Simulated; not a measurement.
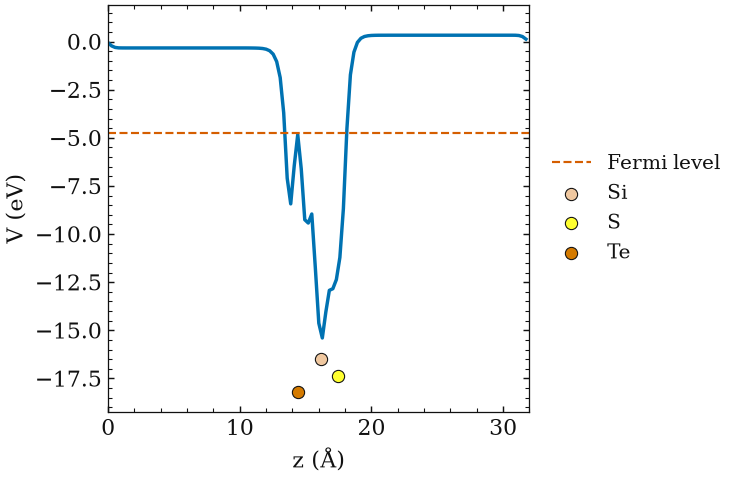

Plane-averaged electrostatic potential energy of an electron across the slab; circles at the bottom mark the heights of the atoms.

The material is SiTeS (slab), 3 atoms in the cell, 1T type.

Computed with an electronic-structure code: DFT r2SCAN, scalar-relativistic, plane waves, PAW, no spin polarisation, 15×15×1 k mesh, 500 eV cutoff, Gaussian smearing of 0.1 eV.

> Read off the work function of each face.

The work function is 5.09 eV at the right face and 4.43 eV at the left.

> How thick are slab and vacuum?

The outermost atoms are 3.0 Å apart, which leaves 29.0 Å of vacuum in a cell 32.0 Å high.

The r2SCAN single point behind this (3 atoms in its input) took 57 s of wall time on one thread (processor not recorded). The program was a development build.
